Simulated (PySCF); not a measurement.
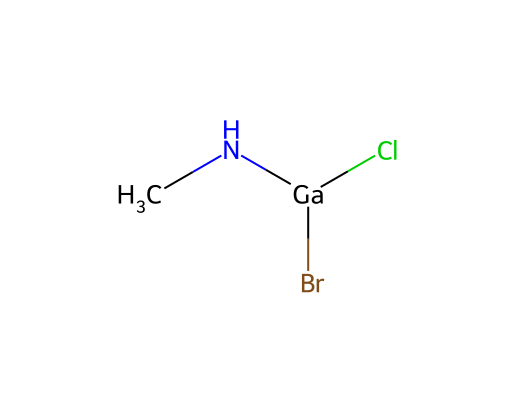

The picture comes from a calculation with PySCF.

Question: Give its SMILES.

Answer: C[NH][Ga]([Cl])[Br]

Question: Give the formula, hydrogens included.

Answer: CH4BrClGaN.

Run time: the PBE0-D3(BJ)/def2-SVP geometry optimisation behind this (9 atoms in its input) needed 6.1 min on one thread (processor not recorded).
